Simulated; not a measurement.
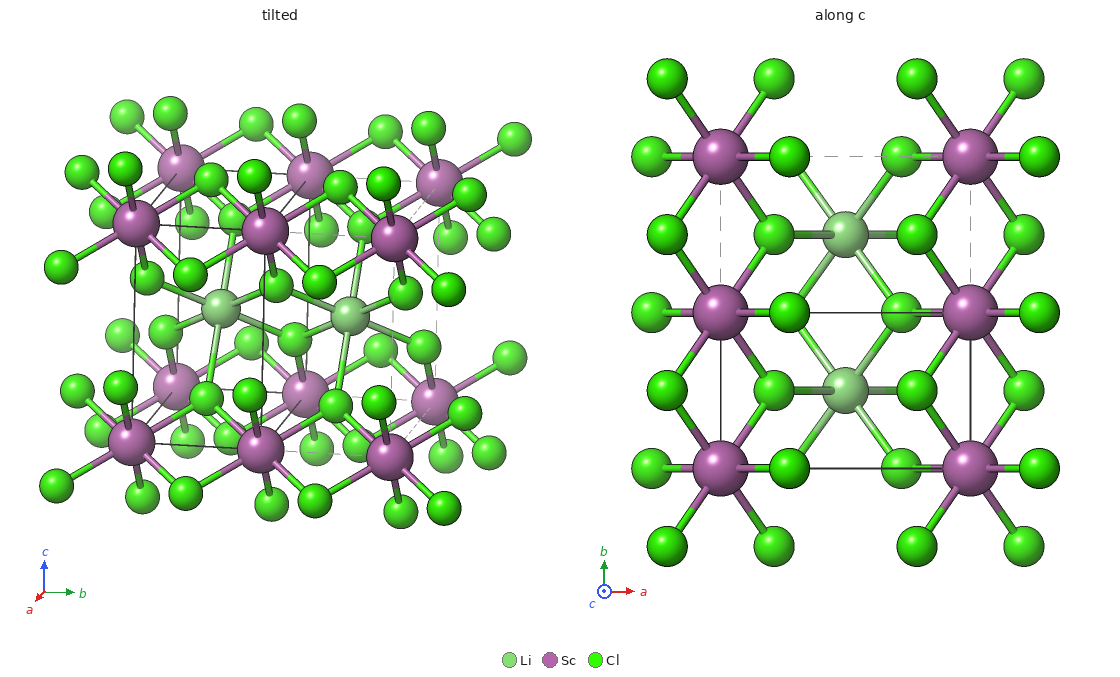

Figure: ball-and-stick view slightly off an axis and along the c axis. The unit cell (solid box) is repeated to 1×2×1 cells. Some neighbours outside the box are added.

LiScCl4, a = 5.92 Å, b = 3.68 Å, c = 6.18 Å, α = 90.00°, β = 95.63°, γ = 90.00°.

Level of theory: DFT, PBEsol, plane waves, PAW. Settings were a 420 eV plane-wave basis, k-point mesh 4×6×4, Fermi-Dirac smearing of 0.05 eV, no spin polarisation.

**Does it come out as a metal, or with a gap?**

A semiconductor at this level, with a gap of 2.93 eV, direct.

The structure was taken from a structure type filled with these elements by a generator (whether the compound takes this form wasn't checked). Relaxation method: DFT, PBEsol, plane waves, PAW.

The PBEsol relaxation behind this (6 atoms in its input) needed 4.2 min of wall time on 2 threads of Arm Neoverse N1, with a peak memory of 0.47 GiB. The host was shared with other jobs. The program was a development build.
